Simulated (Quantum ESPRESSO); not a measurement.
# PbF₂ seen along its three axes

PbF₂ in the trigonal space group P3̄m1; a = 3.983 Å and c = 5.080 Å. The picture shows the structure after relaxing cell and atoms with PBE in Quantum ESPRESSO.

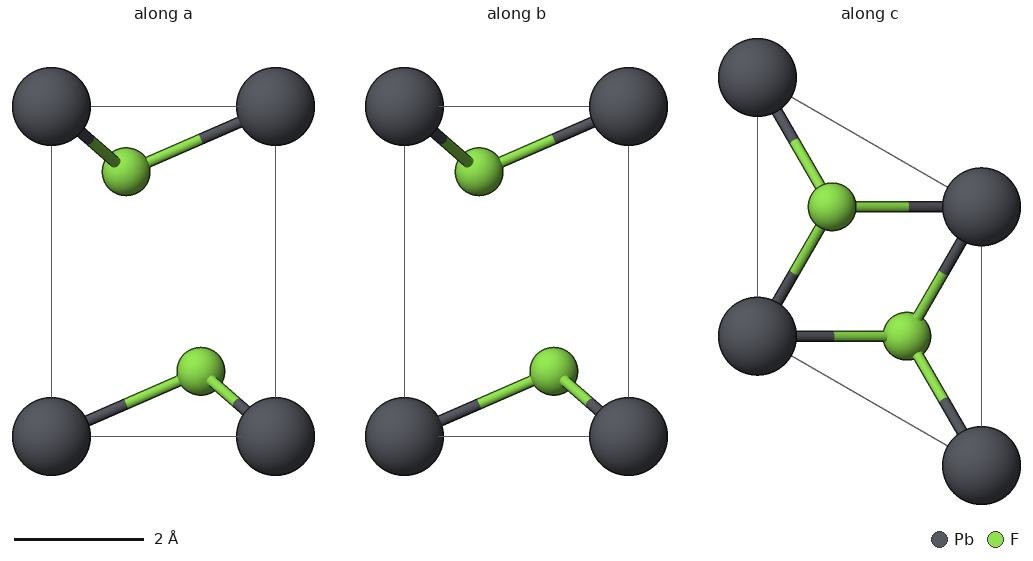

Down c the outline of the cell is a rhombus with angles of 60° and 120°, 3.98 Å on a side. The other two views show the cell's height c = 5.08 Å.

Atoms that lie behind one another merge in such a view: the 10 balls drawn show at 6 places down a, 6 places down b and 6 places down c.

This arrangement was built for the calculation; it isn't taken from a measured crystal.

Measured cost: 6.5 min on 4 MPI ranks of Arm Neoverse V1, shared host (Quantum ESPRESSO's pw.x, cell relaxation, PBE, PbF2, 3 atoms, k-mesh 6×6×4, cutoff 60 Ry).

[This study's Quantum ESPRESSO runs used version 7.5.]
